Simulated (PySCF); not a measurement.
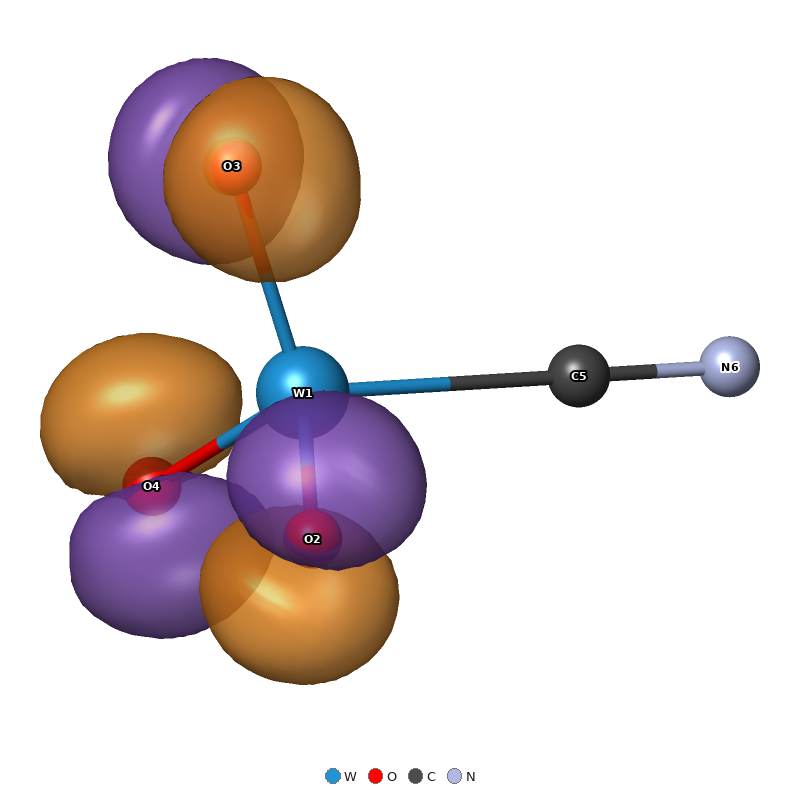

*CNO3W (charge −1). The HOMO at ±0.15 Å⁻³ᐟ² (orange and purple are the two phases), seen at a tilt.*

Core potentials replace the inner electrons of W.

Level of theory: RKS PBE, W def2-SVP with ECP60, O def2-SVP, C def2-SVP, N def2-SVP; non-relativistic Hamiltonian with scalar-relativistic core potentials where named; density fitting in PySCF.

```yaml
atoms:
  - { symbol: W, position_ang: [0.1094, -0.1094, 0.1094] }
  - { symbol: O, position_ang: [1.1106, 0.9386, 1.1106] }
  - { symbol: O, position_ang: [-0.9386, -1.1106, 1.1106] }
  - { symbol: O, position_ang: [1.1106, -1.1106, -0.9386] }
  - { symbol: C, position_ang: [-1.1364, 1.1364, -1.1364] }
  - { symbol: N, position_ang: [-1.8165, 1.8165, -1.8165] }
```

Where does this orbital lie, and at what energy?

Answer. By Hirshfeld shares it lies mainly on O2 (about 30 %), O3 (about 30 %) and O4 (about 30 %); largely a combination of lone pairs on O2, O3 and O4. Its energy is −2.06 eV.

The PySCF run behind this (6 atoms in its input) took 37 s (wall time) on 2 threads of Intel Xeon at 2.7 GHz. The host was shared with other jobs, which can slow a run.
